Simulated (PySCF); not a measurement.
## Run report: C₅H₁₂Ge, NMR shielding calculation

- system: C₅H₁₂Ge, SMILES C=[CH][GeH2][CH](C)C
- method: GIAO PBE0/pcSseg-1 NMR shielding, non-relativistic, gas phase (PySCF 2.14.0)

The geometry comes from this level: GFN2-xTB, NEB image 0 of 0 to 8. It belongs to a series of runs on one base structure; here: NEB image 0 of 0 to 8. Figures and captions count atoms from 1; the log counts them from 0 in places.

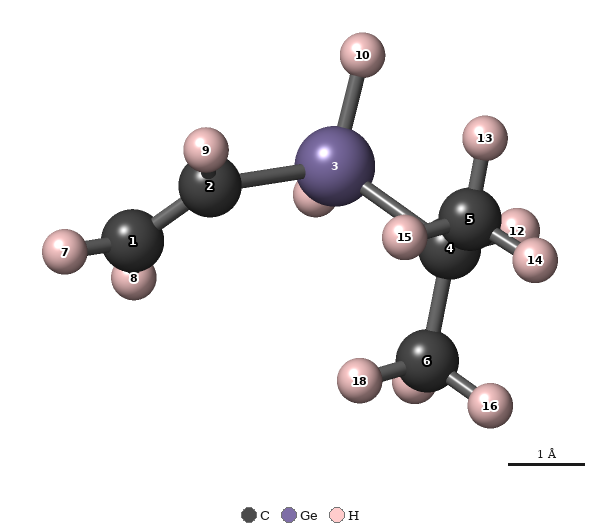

Figure 1. The input geometry (ball-and-stick view, seen at a tilt; atoms are numbered from 1 in the order of the input). Sticks mark near contacts. Bond lengths as drawn: C–C 1.32 to 1.52 Å, C–Ge 1.95 to 2.00 Å, C–H 1.08 to 1.09 Å and Ge–H 1.51 Å.

The input:
```
{"job": {"kind": "nmr", "xc": "PBE0", "basis": "pcSseg-1", "pop": false}, "charge": 0, "multiplicity": 1}
C      2.547000     1.012400     0.933500
C      1.742800    -0.035400     1.003100
Ge     0.906000    -0.876700    -0.547300
C     -1.038600    -0.419400    -0.688300
C     -1.788700    -0.866700     0.559600
C     -1.218300     1.073400    -0.927100
H      2.983500     1.474300     1.807300
H      2.807800     1.454300    -0.015700
H      1.504100    -0.452100     1.974000
H      1.068600    -2.374800    -0.441300
H      1.640500    -0.441900    -1.790400
H     -1.445600    -0.960400    -1.548300
H     -1.648400    -1.933300     0.731700
H     -2.856400    -0.672600     0.460200
H     -1.427000    -0.327100     1.434000
H     -2.273500     1.325300    -1.030200
H     -0.700600     1.383300    -1.834000
H     -0.811900     1.643700    -0.092500
```

The first line tells a small driver script what to run in PySCF; the rest is the geometry in Å.

Hardware: 1 CPU thread, shared host.

Launched with:
```bash
OMP_NUM_THREADS=1 python <driver script> task.json out
```

What the program printed:
```
coarse grid: 62984 points
cycle   1  E = -2273.8853531089  dE = -3.380e-01  |g| = 9.294e-01  |ddm| = 3.683e+00
cycle   2  E = -2273.8499788926  dE =  3.537e-02  |g| = 9.696e-01  |ddm| = 1.045e+00
cycle   3  E = -2273.9700176008  dE = -1.200e-01  |g| = 9.225e-02  |ddm| = 6.666e-01
cycle   4  E = -2273.9714900110  dE = -1.472e-03  |g| = 3.659e-02  |ddm| = 1.043e-01
cycle   5  E = -2273.9718087692  dE = -3.188e-04  |g| = 7.821e-03  |ddm| = 3.417e-02
cycle   6  E = -2273.9718239029  dE = -1.513e-05  |g| = 2.655e-03  |ddm| = 9.502e-03
cycle   7  E = -2273.9718255372  dE = -1.634e-06  |g| = 8.782e-04  |ddm| = 2.545e-03
final grid: 133544 points
cycle   8  E = -2273.9718667665  dE =  1.911e-07  |g| = 1.353e-03  |ddm| = 2.813e-03
cycle   9  E = -2273.9718659429  dE =  8.236e-07  |g| = 2.240e-03  |ddm| = 2.777e-03
cycle  10  E = -2273.9718672370  dE = -1.294e-06  |g| = 1.622e-04  |ddm| = 1.724e-03
cycle  11  E = -2273.9718672440  dE = -6.957e-09  |g| = 2.389e-05  |ddm| = 1.634e-04
cycle  12  E = -2273.9718672441  dE = -1.082e-10  |g| = 4.181e-06  |ddm| = 2.466e-05
```

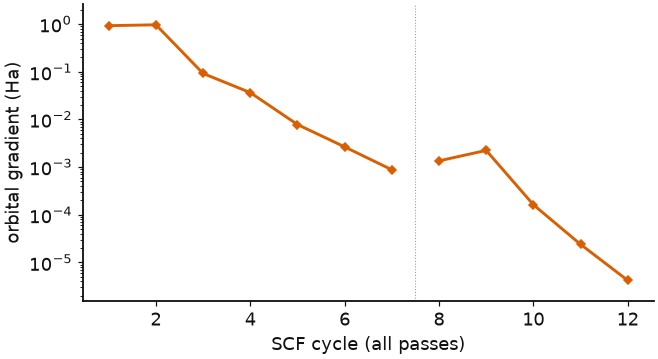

Figure 2. Convergence of the self-consistent field: orbital gradient against the SCF cycle. The dotted line marks the change from a coarse to the final integration grid. The first 7 cycles use a coarse grid, the final grid takes over at cycle 8, and the field converges after 12 cycles in all.

```
converged SCF energy = -2273.9718672441

GIAO shielding tensors (ppm)
atom      isotropic    diamagn.    paramagn.     s11        s22        s33       span
  0 C       43.488     253.809    -210.321    -81.517     52.789    159.192    240.708
  1 C       47.359     259.999    -212.640    -69.723     32.436    179.366    249.089
  2 Ge    1451.249    2756.391   -1305.142   1372.138   1451.624   1529.985    157.848
  3 C      164.467     249.162     -84.696    161.368    163.941    168.091      6.723
  4 C      164.935     248.043     -83.108    150.451    158.039    186.315     35.864
  5 C      165.327     248.384     -83.057    149.909    159.750    186.321     36.412
  6 H       25.154      28.625      -3.471     21.626     24.415     29.420      7.794
  7 H       25.569      31.759      -6.190     21.290     24.410     31.006      9.716
  8 H       25.143      32.244      -7.100     22.810     23.919     28.702      5.892
  9 H       27.447      30.239      -2.791     21.331     22.217     38.794     17.463
 10 H       27.714      30.960      -3.246     21.721     22.654     38.765     17.045
 11 H       30.347      32.387      -2.040     27.153     27.371     36.518      9.365
 12 H       30.202      30.613      -0.411     25.081     28.496     37.028     11.947
 13 H       30.447      29.883       0.565     25.945     27.512     37.884     11.939
 14 H       30.735      31.759      -1.024     26.242     30.191     35.771      9.529
 15 H       30.503      30.246       0.257     26.015     27.628     37.864     11.849
 16 H       30.353      31.196      -0.843     25.240     28.587     37.232     11.991
 17 H       30.624      32.120      -1.496     26.144     30.410     35.316      9.172
```

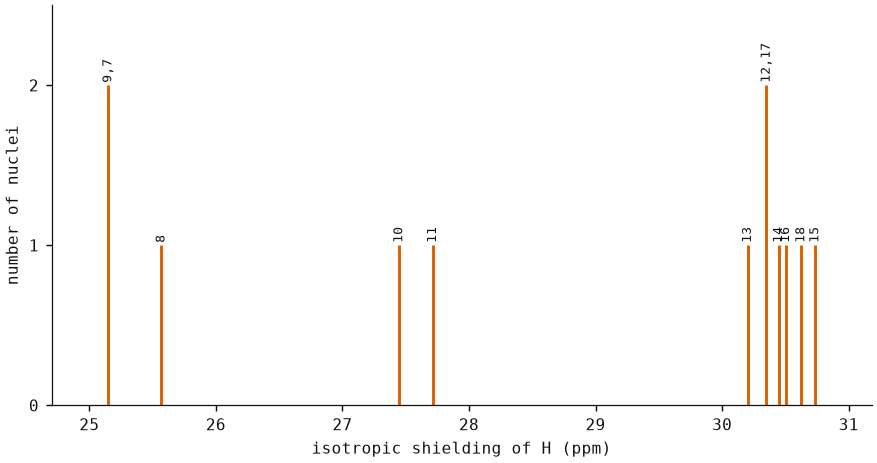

Figure 3. Isotropic shieldings of the hydrogen nuclei in this fixed geometry, labelled by atom number; shielding grows to the right, so chemical shift grows to the left. The least shielded is H9 (25.1 ppm), the most shielded H15 (30.7 ppm).

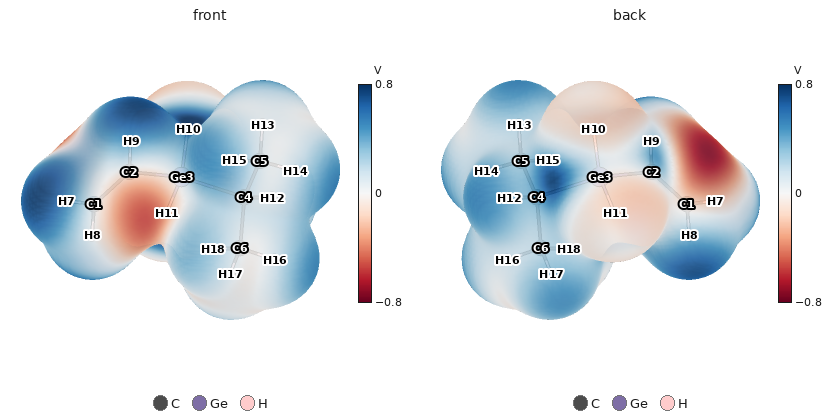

Figure 4. The molecular electrostatic potential painted on the density surface at 0.002 e/bohr³, seen face on and from behind; the colour scale runs from red (negative) to blue (positive). Its dipole moment is 0.67 D.

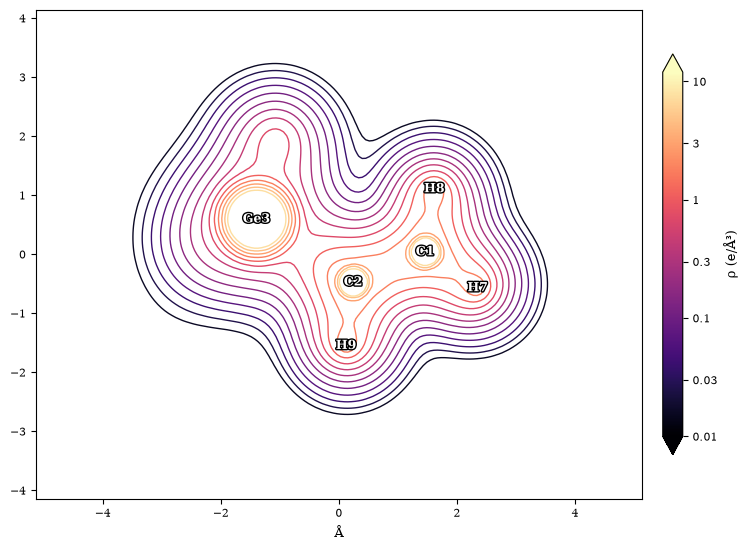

Figure 5. Total electron density on the plane of atoms C2, C1 and H7. C–Ge (1.95 Å): ρ at the midpoint is about 0.88 e/Å³.

Results in brief:

```json
{"quantity": "outcome", "value": "converged"}
{"quantity": "total energy", "value": "−2273.971867 hartree"}
{"quantity": "HOMO", "value": "−7.52 eV"}
{"quantity": "LUMO", "value": "−0.21 eV"}
{"quantity": "dipole moment", "value": "0.67 D"}
{"quantity": "isotropic shielding, C", "value": "43.5 to 165.3 ppm"}
{"quantity": "isotropic shielding, Ge", "value": "1451.2 ppm"}
{"quantity": "isotropic shielding, H", "value": "25.1 to 30.7 ppm"}
{"quantity": "wall time", "value": "55 s"}
{"quantity": "peak memory", "value": "0.89 GiB"}
```

Notes:

Spin–orbit coupling is left out, which matters for the heavy atoms.

Hardware: one thread of AMD EPYC. The machine was shared with other jobs.
